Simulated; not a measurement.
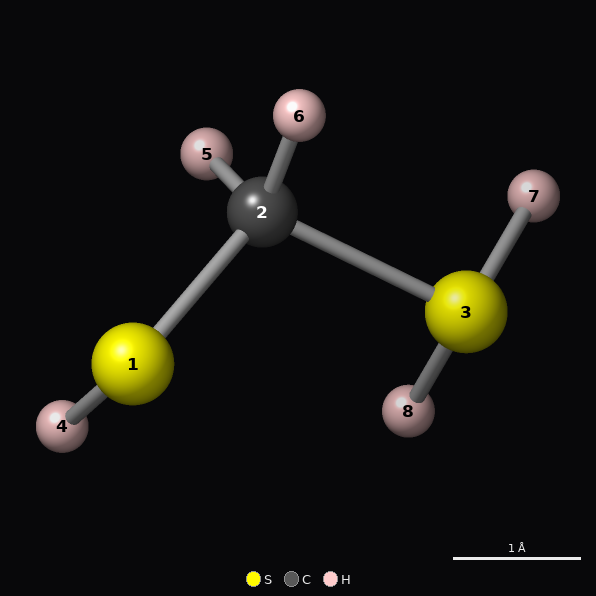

The species has charge +1 and is a spin singlet. The computed structure is the end point of a PBE0-D4/def2-TZVP optimisation. No frequency run is at hand to confirm it as a minimum.

### Describe the coordination of atom 2.

C2 has 4 neighbours (S1 at 1.78, S3 at 1.86, H5 at 1.09, H6 at 1.09 Å); the arrangement is tetrahedral.

### How are the neighbours of atom 3 arranged?

S3 has 3 neighbours (C2 at 1.86, H7 at 1.36, H8 at 1.35 Å); the arrangement is trigonal pyramidal.

### Describe the coordination of atom 1.

S1 has 2 neighbours (C2 at 1.78, H4 at 1.34 Å); the arrangement is bent.

Run time: the PBE0-D4/def2-TZVP relaxation behind this (8 atoms in its input) took 19 s (wall time) on 2 threads of Arm Neoverse V2. The host was shared with other jobs. The program was a development build.
